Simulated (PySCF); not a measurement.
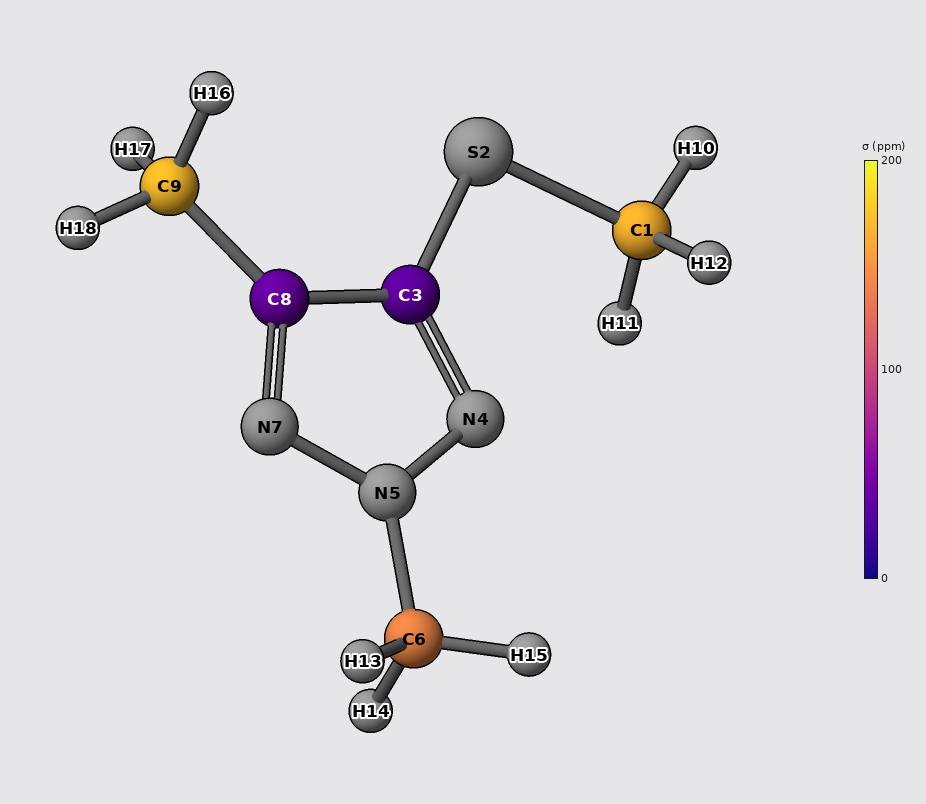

Atoms are coloured by their isotropic NMR shieldings (C only, the others grey). Computed geometry: PBE0-D3(BJ)/def2-SVP optimisation. No frequency run is at hand to confirm it as a minimum. Level of theory: GIAO PBE0/pcSseg-1 NMR shielding, non-relativistic, IEF-PCM tetrahydrofuran (PySCF 2.14.0).

**Which C atom is the most shielded (lowest chemical shift)?**

C9 (173.4 ppm).

**Which C atom is the least shielded (highest chemical shift)?**

C3 (37.0 ppm).

**How wide is the range of C shifts?**

136.4 ppm.

Give the isotropic NMR shieldings of the C atoms atom by atom.

| atom | σ (ppm) |
| --- | --- |
| C1 | 167.2 |
| C3 | 37.0 |
| C6 | 143.5 |
| C8 | 40.8 |
| C9 | 173.4 |

Time and hardware: the PBE0/pcSseg-1 NMR shielding run behind this (18 atoms in its input) took 37 s on one thread of Arm Neoverse V2, with a peak memory of 1.1 GiB. The host was shared with other jobs.
